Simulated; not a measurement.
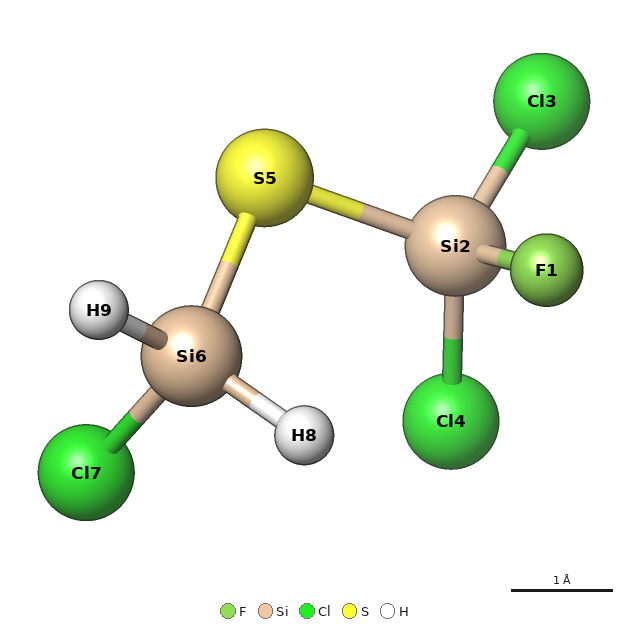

Atoms carry their numbers in the input. The geometry was computed by an optimisation with PBE0-D4/def2-TZVP. No frequency run is at hand to confirm it as a minimum.

> How are the neighbours of atom 2 arranged?

Si2 has 4 neighbours (F1 at 1.58, Cl3 at 2.02, Cl4 at 2.02, S5 at 2.10 Å); the arrangement is tetrahedral.

> How are the neighbours of atom 6 arranged?

Si6 has 4 neighbours (S5 at 2.14, Cl7 at 2.04, H8 at 1.48, H9 at 1.48 Å); the arrangement is tetrahedral.

> What is the geometry at S5?

S5 has 2 neighbours (Si2 at 2.10, Si6 at 2.14 Å); the arrangement is bent.

> What is the dihedral angle Si2–S5–Si6–Cl7?

93° in size, that is about perpendicular.

Run time: the PBE0-D4/def2-TZVP relaxation behind this (9 atoms in its input) needed 56 s on one NVIDIA H100 GPU, with 2 threads of AMD EPYC 7R13. The host and GPU were shared with other jobs. The program was a development build.
